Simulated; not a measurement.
# Dielectric response of AlAs (110) films, part 3 of 7

How well do thin zincblende AlAs (110) films screen a perpendicular field?

Plane-wave DFT, PBE, built-in PAW (the session's first sound run).

So far, equivalent conductor thickness p/(ε₀AE) (Å): step 6 (response with the atoms held, 10 atoms, units 5) 9.96; step 9 (ions relaxed) 10.1.

### Step 10. Relaxing the film, 12 atoms, units 6

This step: plane-wave DFT, PBE, built-in PAW.

System of this step: AlAs (110), 6 units. The cell holds 12 atoms: 6 Al and 6 As. Cell: a = 4.002 Å, b = 5.660 Å, c = 28.006 Å, α = 90.0°, β = 90.0°, γ = 90.0°. It derives from AlAs (zincblende AlAs). Vacuum lies along c.

The next thickness, treated alike, so that differences show the interior and the faces cancel.

The input, input.yaml:

```yaml
crystal:
  lattice:
    - [4.00222438, 0.0, 0.0]
    - [0.0, 5.66, 0.0]
    - [0.0, 0.0, 28.0055609538]
  atoms:
    - { symbol: Al, position: [0.5, 0.5, 0.3213647466] }
    - { symbol: As, position: [0.0, 0.75, 0.3213647466] }
    - { symbol: Al, position: [0.0, 0.0, 0.392818848] }
    - { symbol: As, position: [0.5, 0.25, 0.392818848] }
    - { symbol: Al, position: [0.5, 0.5, 0.4642729493] }
    - { symbol: As, position: [0.0, 0.75, 0.4642729493] }
    - { symbol: Al, position: [0.0, 0.0, 0.5357270507] }
    - { symbol: As, position: [0.5, 0.25, 0.5357270507] }
    - { symbol: Al, position: [0.5, 0.5, 0.607181152] }
    - { symbol: As, position: [0.0, 0.75, 0.607181152] }
    - { symbol: Al, position: [0.0, 0.0, 0.6786352534] }
    - { symbol: As, position: [0.5, 0.25, 0.6786352534] }
kpoints:
  mp_grid: { grid: [8, 6, 1] }
hamiltonian:
  xc: pbe
scf:
  occupations: { method: fixed }
  convergence: { dr2_threshold: 1.0e-09 }
efield:
  axis: 3
  dipole_correction: true
  ramp_position: 0.97
  ramp_width: 0.06
relax:
  f_tol: 0.003
  max_steps: 100
output:
  write_potential: true
  write_density: true
  volumetric_format: npy
```

Command:

```console
$ dft run input.yaml --threads 16 --pin off --max-ram 32768MiB --backend cpu --events-out ev --progress --plain --runs-dir out
```

Numbers of over 12 decimals in the logs are rounded to 6 here.

Output:

```text
[...]
Crystal: 12 atoms, lattice volume = 634.398 Å³
Basis set: ecut = 420 eV, 12479 PW (Γ), exchange–correlation on 54×80×384 points (8 copies of the dense FFT grid, shifted against one another)
Bands: 66, of which v1, the nominal top of the filled ones, is band 54 counted from 1 (53 counted from 0)
Symmetry: 2 space group operations
[...]
- { symbol: Al, position: [-3.691854056959484e-18, -0.018596, 0.534733] }
    - { symbol: As, position: [0.5, 0.236823, 0.538274] }
    - { symbol: Al, position: [0.5, 0.476643, 0.613417] }
    - { symbol: As, position: [-2.427453312802237e-18, 0.731083, 0.607880] }
    - { symbol: Al, position: [-1.8157537977931886e-18, 0.059001, 0.664374] }
    - { symbol: As, position: [0.5, 0.265046, 0.691063] }
[key lines of the parts left out:]
SCF converged after 7 iterations
Free energy (F): -32365.655382 eV
Fermi energy:    -0.213475 eV
Dipole field:    D = 0.000005 V/Å  (p = 0.000018 e·Å, saw-weighted, corrected)
Work function:   Φ+ = 5.2283 eV   Φ− = 5.2285 eV
```

Wall time 35 s (16 threads of Arm Neoverse V2, shared host); peak memory 3.3 GiB.

Relaxation path:

| step | energy less that of the first step (eV) | largest force component (eV/Å) |
| --- | --- | --- |
| 1 | 0.0000 | 1.3498 |
| 2 | -0.9427 | 0.8042 |
| 3 | -1.3692 | 0.2472 |
| 4 | -1.4405 | 0.0849 |
| 5 | -1.4439 | 0.0789 |
| 6 | -1.4457 | 0.0048 |
| 7 | -1.4457 | 0.0010 |

The run keeps the 2 symmetry operations that it works with, so distortions that break them were not tested.

The atoms that moved most (Å):

| atom | dx | dy | dz | length |
| --- | --- | --- | --- | --- |
| Al11 | 0.000 | 0.334 | -0.399 | 0.521 |
| Al1 | 0.000 | 0.334 | 0.399 | 0.521 |
| As12 | 0.000 | 0.085 | 0.348 | 0.358 |
| As2 | 0.000 | 0.085 | -0.348 | 0.358 |
| Al3 | 0.000 | -0.132 | -0.175 | 0.219 |
| Al9 | 0.000 | -0.132 | 0.175 | 0.219 |
| Al5 | 0.000 | -0.105 | 0.028 | 0.109 |
| Al7 | 0.000 | -0.105 | -0.028 | 0.109 |

The relaxation took 7 steps and lowered the energy by 1.4 eV; the largest force on the free atoms ends at 0.0010 eV/Å.

The gap is 0.96 eV, with the valence edge 5.23 eV and the conduction edge 4.27 eV under the upper vacuum level.

### Step 11. The relaxed film, single point, 12 atoms, units 6

The next thickness, treated alike, so that differences show the interior and the faces cancel.

The input, input.yaml:

```yaml
crystal:
  lattice:
    - [4.00222438, 0.0, 0.0]
    - [0.0, 5.66, 0.0]
    - [0.0, 0.0, 28.0055609538]
  atoms:
    - { symbol: Al, position: [0.5, 0.5590011226, 0.3356262929] }
    - { symbol: As, position: [0.0, 0.7650457271, 0.308937007] }
    - { symbol: Al, position: [0.0, -0.023357043, 0.3865831723] }
    - { symbol: As, position: [0.5, 0.231082889, 0.3921202767] }
    - { symbol: Al, position: [0.5, 0.4814038729, 0.4652667875] }
    - { symbol: As, position: [0.0, 0.7368233176, 0.4617263744] }
    - { symbol: Al, position: [0.0, -0.0185961176, 0.5347332123] }
    - { symbol: As, position: [0.5, 0.236823332, 0.5382736196] }
    - { symbol: Al, position: [0.5, 0.4766429946, 0.6134168314] }
    - { symbol: As, position: [0.0, 0.7310829299, 0.6078797189] }
    - { symbol: Al, position: [0.0, 0.0590011785, 0.6643737117] }
    - { symbol: As, position: [0.5, 0.2650457964, 0.6910629953] }
kpoints:
  mp_grid: { grid: [8, 6, 1] }
hamiltonian:
  xc: pbe
scf:
  occupations: { method: fixed }
  convergence: { dr2_threshold: 1.0e-09 }
efield:
  axis: 3
  dipole_correction: true
  ramp_position: 0.97
  ramp_width: 0.06
output:
  eigenvalues: true
  write_potential: true
  write_density: true
  volumetric_format: npy
  elf: true
```

Output:

```text
[...]
Crystal: 12 atoms, lattice volume = 634.398 Å³
Basis set: ecut = 420 eV, 12479 PW (Γ)
Bands: 66, of which v1, the nominal top of the filled ones, is band 54 counted from 1 (53 counted from 0)
Symmetry: 2 space group operations
k-points: 20 of 48 (time reversal used)
[...]
k-point 1: bands = [... 50 lower, -0.7672, -0.5734, -0.5274, -0.4174, 1.4553, 1.8778, 2.0539, 2.1737, ... 8 higher]
  k-point 2: bands = [... 50 lower, -0.8473, -0.8207, -0.7291, -0.7251, 1.6667, 2.0725, 2.1906, 2.2717, ... 8 higher]
  k-point 19: bands = [... 50 lower, -1.2561, -1.2561, -0.8537, -0.8536, 1.5701, 1.5701, 2.8593, 2.8593, ... 8 higher]
[key lines of the parts left out:]
SCF converged after 11 iterations
Free energy (F): -32365.655484 eV
Fermi energy:    -0.213449 eV
Dipole field:    D = -0.000003 V/Å  (p = -0.000010 e·Å, saw-weighted, corrected)
Work function:   Φ+ = 5.2284 eV   Φ− = 5.2283 eV
```

Run time: 7.8 s. Hardware: 16 threads; peak memory 3.3 GiB; 1.9 min of CPU time.

The gap is 0.96 eV, with the valence edge 5.23 eV and the conduction edge 4.27 eV under the upper vacuum level.

### Step 12. Single point, 12 atoms, units 6, field 0.05 V/Å

Edit input.yaml of step 11 so:

```diff
@@ -24,3 +24,3 @@
   occupations: { method: fixed }
-  convergence: { dr2_threshold: 1.0e-09 }
+  convergence: { dr2_threshold: 1.0e-10 }
 efield:
@@ -30,4 +30,4 @@
   ramp_width: 0.06
+  amplitude: 0.05
 output:
-  eigenvalues: true
   write_potential: true
@@ -35,2 +35 @@
   volumetric_format: npy
-  elf: true
```

Output:

```text
[...]
Crystal: 12 atoms, lattice volume = 634.398 Å³
Basis set: ecut = 420 eV, 12479 PW (Γ)
Bands: 66, of which v1, the nominal top of the filled ones, is band 54 counted from 1 (53 counted from 0)
Symmetry: 2 space group operations
k-points: 20 of 48 (time reversal used)
[...]
k-point 0: bands = [... 50 lower, -0.7093, -0.5531, -0.4111, -0.2129, 1.3356, 1.5912, 1.8907, 1.9659, ... 8 higher]
  k-point 1: bands = [... 50 lower, -0.7675, -0.5729, -0.5282, -0.4162, 1.4546, 1.8772, 2.0523, 2.1753, ... 8 higher]
  k-point 2: bands = [... 50 lower, -0.8522, -0.8143, -0.7398, -0.7143, 1.6659, 2.0721, 2.1888, 2.2728, ... 8 higher]
  k-point 19: bands = [... 50 lower, -1.2685, -1.2436, -0.8719, -0.8354, 1.5533, 1.5865, 2.8526, 2.8649, ... 8 higher]
[key lines of the parts left out:]
SCF converged after 14 iterations
Free energy (F): -32365.657332 eV
Fermi energy:    -0.212851 eV
Dipole field:    D = 0.021076 V/Å  (p = 0.073890 e·Å, saw-weighted, corrected)
```

Elapsed: 8.8 s, on 16 threads; peak memory 3.3 GiB.

The dipole is 0.0739 e·Å, and the gap on the mesh 0.943 eV.

### Step 13. Atoms held, 12 atoms, units 6, field -0.05 V/Å

Edit input.yaml of step 12 so:

```diff
@@ -30,3 +30,3 @@
   ramp_width: 0.06
-  amplitude: 0.05
+  amplitude: -0.05
 output:
```

Output:

```text
[...]
Crystal: 12 atoms, lattice volume = 634.398 Å³
Basis set: ecut = 420 eV, 12479 PW (Γ)
Bands: 66, of which v1, the nominal top of the filled ones, is band 54 counted from 1 (53 counted from 0)
Symmetry: 2 space group operations
k-points: 20 of 48 (time reversal used)
[...]
k-point 0: bands = [... 50 lower, -0.7093, -0.5531, -0.4111, -0.2128, 1.3356, 1.5912, 1.8907, 1.9659, ... 8 higher]
  k-point 1: bands = [... 50 lower, -0.7675, -0.5729, -0.5282, -0.4162, 1.4546, 1.8772, 2.0523, 2.1753, ... 8 higher]
  k-point 2: bands = [... 50 lower, -0.8522, -0.8142, -0.7398, -0.7143, 1.6659, 2.0721, 2.1888, 2.2728, ... 8 higher]
  k-point 19: bands = [... 50 lower, -1.2685, -1.2436, -0.8720, -0.8353, 1.5533, 1.5865, 2.8526, 2.8649, ... 8 higher]
[key lines of the parts left out:]
SCF converged after 13 iterations
Free energy (F): -32365.657331 eV
Fermi energy:    -0.212848 eV
Dipole field:    D = -0.021073 V/Å  (p = -0.073881 e·Å, saw-weighted, corrected)
```

Wall time 8.1 s (16 threads); peak memory 3.3 GiB.

The dipole is -0.0739 e·Å, and the gap on the mesh 0.943 eV.

### Step 14. Response with the atoms held, 12 atoms, units 6

This step: plane-wave DFT, PBE, built-in PAW; response to a field along the normal, atoms held.

Local field over the applied field, running mean. From the potentials at -0.05 and 0.05 V/Å; running mean over 2.001 Å, taken twice. Local field over applied field against z:

| z (Å) | local field over applied field |
| --- | --- |
| 4 | 0.998 |
| 6 | 0.923 |
| 8 | 0.403 |
| 10 | 0.0818 |
| 12 | 0.0970 |
| 14 | 0.0941 |
| 16 | 0.0970 |
| 18 | 0.0817 |
| 20 | 0.402 |
| 22 | 0.922 |

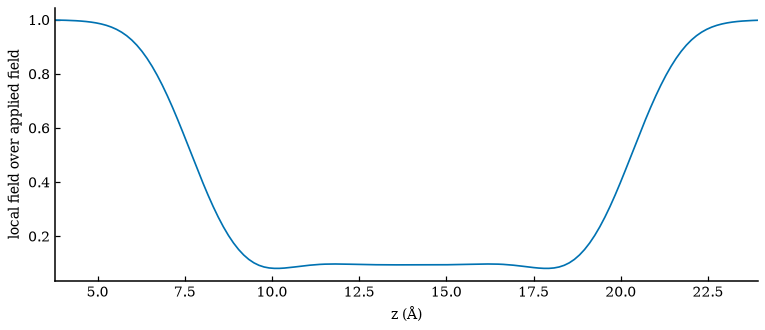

Local field over applied field, plotted against z.

The induced dipole is that of a conductor 11.80 Å thick.

### Step 15. Relaxation, 16 atoms, units 8

This step: plane-wave DFT, PBE, built-in PAW.

System of this step: AlAs (110), 8 units. The cell holds 16 atoms: 8 Al and 8 As. Its edges and angles: a = 4.002 Å, b = 5.660 Å, c = 32.008 Å, α = 90.0°, β = 90.0°, γ = 90.0°. It derives from AlAs (zincblende AlAs). Vacuum lies along c.

The next thickness, treated alike, so that differences show the interior and the faces cancel.

The input, input.yaml:

```yaml
crystal:
  lattice:
    - [4.00222438, 0.0, 0.0]
    - [0.0, 5.66, 0.0]
    - [0.0, 0.0, 32.0077853353]
  atoms:
    - { symbol: Al, position: [0.5, 0.5, 0.2811815908] }
    - { symbol: As, position: [0.0, 0.75, 0.2811815908] }
    - { symbol: Al, position: [0.0, 0.0, 0.3437011363] }
    - { symbol: As, position: [0.5, 0.25, 0.3437011363] }
    - { symbol: Al, position: [0.5, 0.5, 0.4062206818] }
    - { symbol: As, position: [0.0, 0.75, 0.4062206818] }
    - { symbol: Al, position: [0.0, 0.0, 0.4687402273] }
    - { symbol: As, position: [0.5, 0.25, 0.4687402273] }
    - { symbol: Al, position: [0.5, 0.5, 0.5312597727] }
    - { symbol: As, position: [0.0, 0.75, 0.5312597727] }
    - { symbol: Al, position: [0.0, 0.0, 0.5937793182] }
    - { symbol: As, position: [0.5, 0.25, 0.5937793182] }
    - { symbol: Al, position: [0.5, 0.5, 0.6562988637] }
    - { symbol: As, position: [0.0, 0.75, 0.6562988637] }
    - { symbol: Al, position: [0.0, 0.0, 0.7188184092] }
    - { symbol: As, position: [0.5, 0.25, 0.7188184092] }
kpoints:
  mp_grid: { grid: [8, 6, 1] }
hamiltonian:
  xc: pbe
scf:
  occupations: { method: fixed }
  convergence: { dr2_threshold: 1.0e-09 }
efield:
  axis: 3
  dipole_correction: true
  ramp_position: 0.97
  ramp_width: 0.06
relax:
  f_tol: 0.003
  max_steps: 100
output:
  write_potential: true
  write_density: true
  volumetric_format: npy
```

Output:

```text
[...]
Crystal: 16 atoms, lattice volume = 725.059 Å³
Basis set: ecut = 420 eV, 14253 PW (Γ), exchange–correlation on 54×80×432 points (8 copies of the dense FFT grid, shifted against one another)
Bands: 88, of which v1, the nominal top of the filled ones, is band 72 counted from 1 (71 counted from 0)
Symmetry: 2 space group operations
[...]
- { symbol: Al, position: [0.5, 0.485714, 0.532706] }
    - { symbol: As, position: [0.0, 0.738694, 0.531123] }
    - { symbol: Al, position: [0.0, -0.013843, 0.594575] }
    - { symbol: As, position: [0.5, 0.241506, 0.596843] }
    - { symbol: Al, position: [0.5, 0.480300, 0.662743] }
    - { symbol: As, position: [0.0, 0.734978, 0.658364] }
    - { symbol: Al, position: [0.0, 0.062986, 0.707716] }
    - { symbol: As, position: [0.5, 0.269666, 0.730813] }
[key lines of the parts left out:]
SCF converged after 7 iterations
Free energy (F): -43154.869348 eV
Fermi energy:    0.625615 eV
Dipole field:    D = 0.000003 V/Å  (p = 0.000013 e·Å, saw-weighted, corrected)
Work function:   Φ+ = 5.2175 eV   Φ− = 5.2176 eV
```

Wall time 55 s (16 threads); peak memory 4.7 GiB; 14 min of CPU time.

The steps of the relaxation:

| step | energy less that of the first step (eV) | largest force component (eV/Å) |
| --- | --- | --- |
| 1 | 0.0000 | 1.3739 |
| 2 | -0.9614 | 0.8109 |
| 3 | -1.3874 | 0.2664 |
| 4 | -1.4685 | 0.0858 |
| 5 | -1.4710 | 0.0899 |
| 6 | -1.4734 | 0.0058 |
| 7 | -1.4734 | 0.0009 |

The run keeps the 2 symmetry operations that it works with, so distortions that break them were not tested.

The atoms that moved most (Å):

| atom | dx | dy | dz | length |
| --- | --- | --- | --- | --- |
| Al15 | 0.000 | 0.356 | -0.355 | 0.503 |
| Al1 | 0.000 | 0.356 | 0.355 | 0.503 |
| As16 | 0.000 | 0.111 | 0.384 | 0.400 |
| As2 | 0.000 | 0.111 | -0.384 | 0.400 |
| Al13 | 0.000 | -0.112 | 0.206 | 0.234 |
| Al3 | 0.000 | -0.112 | -0.206 | 0.234 |
| As6 | 0.000 | -0.048 | -0.098 | 0.109 |
| As12 | 0.000 | -0.048 | 0.098 | 0.109 |

Final coordinates:

```cif
data_structure
_symmetry_space_group_name_H-M 'P 1'
_symmetry_Int_Tables_number 1
_cell_length_a 4.0022
_cell_length_b 5.6600
_cell_length_c 32.0078
_cell_angle_alpha 90.000
_cell_angle_beta 90.000
_cell_angle_gamma 90.000
_cell_volume 725.06
loop_
_atom_site_label
_atom_site_type_symbol
_atom_site_fract_x
_atom_site_fract_y
_atom_site_fract_z
_atom_site_occupancy
Al1 Al 0.50000 0.56299 0.29228 1
As2 As 0.00000 0.76967 0.26919 1
Al3 Al 0.00000 0.98030 0.33726 1
As4 As 0.50000 0.23498 0.34164 1
Al5 Al 0.50000 0.48616 0.40542 1
As6 As 0.00000 0.74151 0.40316 1
Al7 Al 0.00000 0.98571 0.46729 1
As8 As 0.50000 0.23869 0.46888 1
Al9 Al 0.50000 0.48571 0.53271 1
As10 As 0.00000 0.73869 0.53112 1
Al11 Al 0.00000 0.98616 0.59458 1
As12 As 0.50000 0.24151 0.59684 1
Al13 Al 0.50000 0.48030 0.66274 1
As14 As 0.00000 0.73498 0.65836 1
Al15 Al 0.00000 0.06299 0.70772 1
As16 As 0.50000 0.26967 0.73081 1
```

The relaxation took 7 steps and lowered the energy by 1.5 eV; the largest force on the free atoms ends at 8.9e-4 eV/Å.

The gap is 0.93 eV, with the valence edge 5.22 eV and the conduction edge 4.28 eV under the upper vacuum level.

### Step 16. Single point on the relaxed film, 16 atoms, units 8

The next thickness, treated alike, so that differences show the interior and the faces cancel.

The input, input.yaml:

```yaml
crystal:
  lattice:
    - [4.00222438, 0.0, 0.0]
    - [0.0, 5.66, 0.0]
    - [0.0, 0.0, 32.0077853353]
  atoms:
    - { symbol: Al, position: [0.5, 0.5629858433, 0.2922835151] }
    - { symbol: As, position: [0.0, 0.7696663677, 0.2691870652] }
    - { symbol: Al, position: [0.0, -0.019700475, 0.3372574378] }
    - { symbol: As, position: [0.5, 0.2349779176, 0.3416364868] }
    - { symbol: Al, position: [0.5, 0.4861571897, 0.4054246843] }
    - { symbol: As, position: [0.0, 0.7415058763, 0.4031573142] }
    - { symbol: Al, position: [0.0, -0.0142863584, 0.4672938533] }
    - { symbol: As, position: [0.5, 0.2386935989, 0.46887673] }
    - { symbol: Al, position: [0.5, 0.4857136461, 0.5327061503] }
    - { symbol: As, position: [0.0, 0.7386936004, 0.5311232666] }
    - { symbol: Al, position: [0.0, -0.0138428058, 0.5945753186] }
    - { symbol: As, position: [0.5, 0.2415058796, 0.5968426812] }
    - { symbol: Al, position: [0.5, 0.4802995386, 0.6627425655] }
    - { symbol: As, position: [0.0, 0.734977928, 0.6583635097] }
    - { symbol: Al, position: [0.0, 0.0629858615, 0.7077164861] }
    - { symbol: As, position: [0.5, 0.2696663914, 0.7308129354] }
kpoints:
  mp_grid: { grid: [8, 6, 1] }
hamiltonian:
  xc: pbe
scf:
  occupations: { method: fixed }
  convergence: { dr2_threshold: 1.0e-09 }
efield:
  axis: 3
  dipole_correction: true
  ramp_position: 0.97
  ramp_width: 0.06
output:
  eigenvalues: true
  write_potential: true
  write_density: true
  volumetric_format: npy
```

Output:

```text
[...]
Crystal: 16 atoms, lattice volume = 725.059 Å³
Basis set: ecut = 420 eV, 14253 PW (Γ)
Bands: 88, of which v1, the nominal top of the filled ones, is band 72 counted from 1 (71 counted from 0)
Symmetry: 2 space group operations
k-points: 20 of 48 (time reversal used)
[...]
k-point 0: bands = [... 68 lower, 0.3013, 0.3926, 0.5298, 0.6256, 2.1371, 2.3928, 2.5551, 2.7296, ... 12 higher]
  k-point 1: bands = [... 68 lower, 0.2183, 0.3137, 0.3699, 0.4096, 2.2599, 2.5745, 2.8687, 2.9782, ... 12 higher]
  k-point 2: bands = [... 68 lower, -0.0020, 0.0060, 0.0538, 0.1686, 2.5403, 2.7217, 3.0149, 3.0442, ... 12 higher]
  k-point 19: bands = [... 68 lower, -0.3558, -0.3557, 0.0019, 0.0019, 2.3761, 2.3761, 3.3855, 3.3855, ... 12 higher]
[key lines of the parts left out:]
SCF converged after 11 iterations
Free energy (F): -43154.869521 eV
Fermi energy:    0.625646 eV
Dipole field:    D = -0.000006 V/Å  (p = -0.000025 e·Å, saw-weighted, corrected)
Work function:   Φ+ = 5.2175 eV   Φ− = 5.2173 eV
```

Elapsed: 13 s, on 16 threads; peak memory 4.7 GiB.

The gap is 0.93 eV, with the valence edge 5.22 eV and the conduction edge 4.28 eV under the upper vacuum level.

### Step 17. Single point, 16 atoms, units 8, field 0.05 V/Å

Edit input.yaml of step 16 so:

```diff
@@ -28,3 +28,3 @@
   occupations: { method: fixed }
-  convergence: { dr2_threshold: 1.0e-09 }
+  convergence: { dr2_threshold: 1.0e-10 }
 efield:
@@ -34,4 +34,4 @@
   ramp_width: 0.06
+  amplitude: 0.05
 output:
-  eigenvalues: true
   write_potential: true
```

Output:

```text
[...]
Crystal: 16 atoms, lattice volume = 725.059 Å³
Basis set: ecut = 420 eV, 14253 PW (Γ)
Bands: 88, of which v1, the nominal top of the filled ones, is band 72 counted from 1 (71 counted from 0)
Symmetry: 2 space group operations
k-points: 20 of 48 (time reversal used)
[...]
k-point 0: bands = [... 68 lower, 0.3010, 0.3937, 0.5280, 0.6285, 2.1356, 2.3916, 2.5547, 2.7309, ... 12 higher]
  k-point 1: bands = [... 68 lower, 0.2177, 0.3153, 0.3649, 0.4162, 2.2583, 2.5748, 2.8629, 2.9835, ... 12 higher]
  k-point 2: bands = [... 68 lower, -0.0178, 0.0259, 0.0497, 0.1730, 2.5372, 2.7239, 3.0032, 3.0537, ... 12 higher]
  k-point 19: bands = [... 68 lower, -0.3713, -0.3392, -0.0255, 0.0294, 2.3506, 2.4010, 3.3832, 3.3871, ... 12 higher]
[key lines of the parts left out:]
SCF converged after 14 iterations
Free energy (F): -43154.871940 eV
Fermi energy:    0.628488 eV
Dipole field:    D = 0.024139 V/Å  (p = 0.096721 e·Å, saw-weighted, corrected)
```

Wall time 14 s (16 threads); peak memory 4.7 GiB; 3.5 min of CPU time.

The dipole is 0.0967 e·Å, and the gap on the mesh 0.904 eV.

### Step 18. Atoms held, 16 atoms, units 8, field -0.05 V/Å

Edit input.yaml of step 17 so:

```diff
@@ -34,3 +34,3 @@
   ramp_width: 0.06
-  amplitude: 0.05
+  amplitude: -0.05
 output:
```

Output:

```text
[...]
Crystal: 16 atoms, lattice volume = 725.059 Å³
Basis set: ecut = 420 eV, 14253 PW (Γ)
Bands: 88, of which v1, the nominal top of the filled ones, is band 72 counted from 1 (71 counted from 0)
Symmetry: 2 space group operations
k-points: 20 of 48 (time reversal used)
[...]
k-point 0: bands = [... 68 lower, 0.3010, 0.3937, 0.5280, 0.6285, 2.1356, 2.3916, 2.5547, 2.7309, ... 12 higher]
  k-point 1: bands = [... 68 lower, 0.2177, 0.3153, 0.3649, 0.4162, 2.2583, 2.5748, 2.8629, 2.9835, ... 12 higher]
  k-point 2: bands = [... 68 lower, -0.0178, 0.0260, 0.0497, 0.1730, 2.5372, 2.7239, 3.0032, 3.0537, ... 12 higher]
  k-point 19: bands = [... 68 lower, -0.3713, -0.3392, -0.0255, 0.0294, 2.3506, 2.4010, 3.3833, 3.3870, ... 12 higher]
[key lines of the parts left out:]
SCF converged after 14 iterations
Free energy (F): -43154.871939 eV
Fermi energy:    0.628488 eV
Dipole field:    D = -0.024136 V/Å  (p = -0.096710 e·Å, saw-weighted, corrected)
```

Wall time 14 s (16 threads); peak memory 4.7 GiB; 3.5 min of CPU time.

The dipole is -0.0967 e·Å, and the gap on the mesh 0.904 eV.

(Continued in part 4 of 7.)

[Logs are printed without paths, hosts, clocks, repeated set-up lines and the standing remarks that a program may print on its own settings, such as how far it seeks lower states.]

[Hosts, paths, dates, database ids (printed as entryN), source tags and the programs' standing remarks are cut or masked in the printed files.]

[Maps of the electrostatic potential energy from the program leave out the sawtooth potential of an applied field or a dipole correction, so their vacuum need not be flat; planar profiles and work functions include it.]
